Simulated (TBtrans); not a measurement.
# Tunnelling across a vacuum gap: vacuum gap between two Pt(111) faces

Runs of vacuum gap between two Pt(111) faces, by LDA in SIESTA and TBtrans, DZP basis; each point is a run of its own. The atoms stand where they were built, without relaxation. Vacuum is counted from one last atomic plane to the next. Spin–orbit coupling is left out. Both spins are treated alike. The vertical scale is logarithmic.

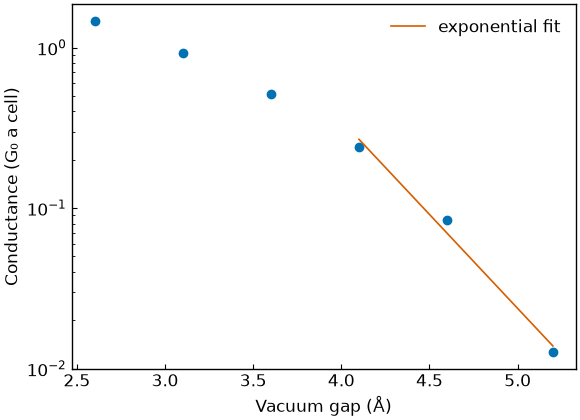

At the wider gaps the conductance falls by a factor e for every 0.37 Å, which is a decay of β = 2.70 per Å.

| Vacuum gap (Å) | Conductance (G₀ a cell) |
| --- | --- |
| 2.6 | 1.47 |
| 3.1 | 0.930 |
| 3.6 | 0.512 |
| 4.1 | 0.241 |
| 4.6 | 0.0847 |
| 5.2 | 0.0127 |

Unless a measurement is named, the values are calculated.

Measured cost of this study's runs, whether or not they are used above (TBtrans, transmission, LDA, Pt, 12 atoms, k-mesh 10×10×2, basis DZP, transverse mesh 18×18): 6 runs, 56 to 57 s each, on 4 MPI ranks of Arm Neoverse V1, shared host.

Each time is that of one step. Some steps read the files of earlier runs, which need not all be listed here.
